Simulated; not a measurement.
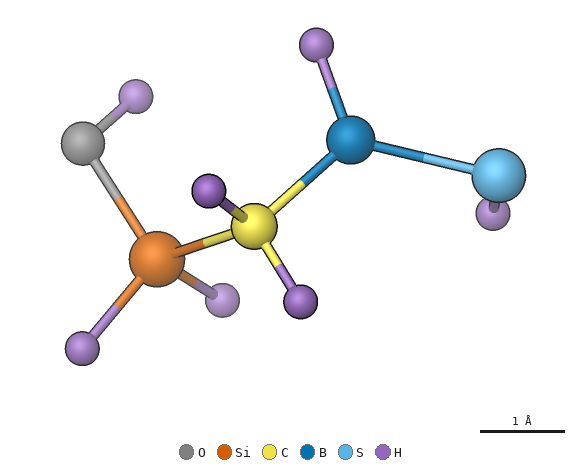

CH7BOSSi (coarse preliminary run), before the relaxation. The picture is a ball-and-stick view, seen from a free direction.

The start comes from a force field.

Method: RKS PBE-D4/def2-SVP.

The input:
```yaml
crystal:
  periodic: [false, false, false]
  atoms:
    - {symbol: O, position_ang: [-2.192200, -0.845900, -0.084500]}
    - {symbol: Si, position_ang: [-0.741700, -0.831900, -0.927200]}
    - {symbol: C, position_ang: [0.635300, -0.687600, 0.283300]}
    - {symbol: B, position_ang: [0.676800, 0.724000, 1.035900]}
    - {symbol: S, position_ang: [2.010800, 1.944300, 0.840400]}
    - {symbol: H, position_ang: [-2.401000, 0.171800, 0.100400]}
    - {symbol: H, position_ang: [-0.648800, 0.289800, -1.878200]}
    - {symbol: H, position_ang: [-0.574800, -2.081200, -1.664200]}
    - {symbol: H, position_ang: [1.634300, -0.765800, -0.205200]}
    - {symbol: H, position_ang: [0.593100, -1.504800, 1.067100]}
    - {symbol: H, position_ang: [-0.345600, 0.989100, 1.724000]}
    - {symbol: H, position_ang: [1.430700, 2.543100, -0.257700]}
basis:
  gaussian: {orbitals: def2-SVP}
hamiltonian: {xc: pbe, dispersion: d4}
relax: {f_tol: 0.03, max_steps: 200}
```

Run as
```bash
dft run in.yaml --threads 4 --pin off --events-out ev --progress --plain --max-ram 10444MiB
```

Question: What does the optimiser find from here?

Answer: The energy falls by 119.3 kJ/mol in 19 accepted moves (20 points after the start). Largest force component: 3 eV/Å at the start, 0.021 eV/Å at the end. The line search rejected the trial step at point 15 of the run, counted from 0. The largest move after the best rigid fit is that of H12, 1.30 Å. Largest moves by element: H 1.30 Å, S 0.72 Å, O 0.30 Å, B 0.19 Å, Si 0.11 Å, C 0.11 Å. Among the contacts that change: O1–H6 1.055 → 0.973 Å, Si2–C3 1.839 → 1.905 Å, C3–B4 1.600 → 1.555 Å, B4–H11 1.261 → 1.218 Å. Among the angles between lasting bonds that change: B4–C3–H9 104.2° → 114.8°, Si2–O1–H6 104.5° → 114.9°, C3–B4–H11 114.9° → 121.8°. Among other motions, groups turn about B4–S5 by about 90°, O1–Si2 by about 25°.

The structure at the end:

```xyz
12

O    -2.2060   -0.5830   -0.2341
Si   -0.7276   -0.9368   -0.9580
C     0.7290   -0.7225    0.2513
B     0.6895    0.7115    0.8512
S     1.7480    1.9997    0.1730
H    -2.2890    0.3250    0.1060
H    -0.4658   -0.0720   -2.1661
H    -0.8359   -2.3736   -1.3759
H     1.6488   -0.9620   -0.3248
H     0.5705   -1.4927    1.0363
H    -0.0876    1.0138    1.7396
H     1.3030    3.0377    0.9356
```

The end point in the same view:

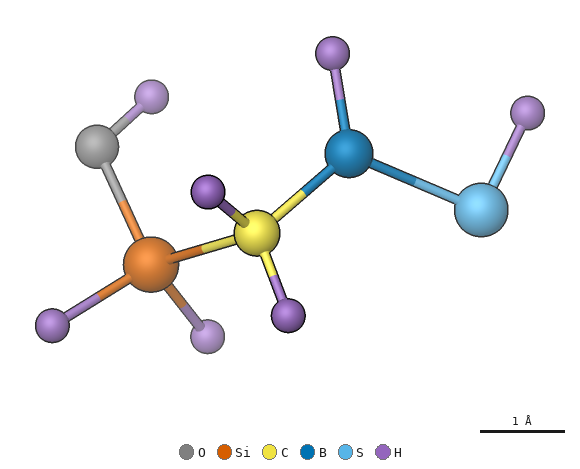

Cost: the run behind this (12 atoms in its input) took 11 s of wall time on 4 threads of AMD EPYC 9R45. The host was shared, so the time is rough. The program was a development build.
